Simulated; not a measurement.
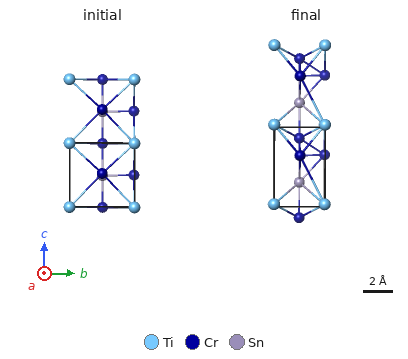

The structure of a crystal of TiCr3Sn (built on the cubic perovskite type) (coarse preliminary run) before (left) and after (right) a relaxation, at one scale.

A ball-and-stick model of the cell of the calculation, repeated 1 × 1 × 2 with one cell outlined, seen along the a axis.

The calculation used DFT PBE, scalar-relativistic, plane waves, PAW. (plane-wave cutoff 420 eV; k-point mesh 6 × 6 × 6; occupations gaussian; smearing width 0.1 eV; no spin polarisation; cell and atoms relaxed; force threshold 0.015 eV/Å; at most 120 steps)

Q: Describe what moved and what it gained.

A: The run was cut off at its time limit before the relaxation converged, so the last structure is only a point on the way. The Sn atom moves most relative to the cell: 1.02 Å along −c. Largest moves by element: Sn 1.02 Å, Cr 0.94 Å, Ti 0.21 Å. The volume changes by −17.4 %, with a 4.692 → 3.991 Å (−15.0 %), b 4.590 → 3.582 Å (−22.0 %), c 4.520 → 5.623 Å (+24.4 %), α 90.3° → 90.0°, β 90.4° → 90.1°, γ 91.5° → 90.4°. Among the contacts that change: Cr–Cr 3.174 → 2.118 Å, Cr–Cr 3.243 → 2.220 Å, Cr–Ti 3.291 → 4.251 Å, Cr–Cr 3.147 → 2.234 Å. New near contacts form, among them: Cr–Cr (3.15 → 2.23 Å), Cr–Cr (3.15 → 2.58 Å), Cr–Cr (3.17 → 2.12 Å), Cr–Cr (3.22 → 2.39 Å). Bond angles that change, for instance: Sn–Cr–Sn 176.4° → 83.8°, Cr–Sn–Cr 176.4° → 83.8°, Cr–Sn–Cr 172.5° → 93.1°. The space group stays P1 (No. 1). Over 16 accepted moves (17 points after the start) the energy falls by 1689 meV per atom. Largest force component: 2.6 eV/Å at the start, 0.15 eV/Å at the end. Pressure: 3.77 GPa at the start and −0.41 GPa at the end. The line search rejected the trial step at point 16 of the run, counted from 0.

Limits of the set-up: an element that often carries a moment was run without spin polarisation.

Run time: the PBE cell relaxation behind this (5 atoms in its input) was stopped at its time limit after 19 min of wall time on one thread of Arm Neoverse V1, with a peak memory of 0.63 GiB. Command: `dft run input.yaml --threads 1 --pin off --max-ram 2560MiB --backend cpu --events-out ev --progress --plain --runs-dir out`. The host was shared, and the program was a development build.
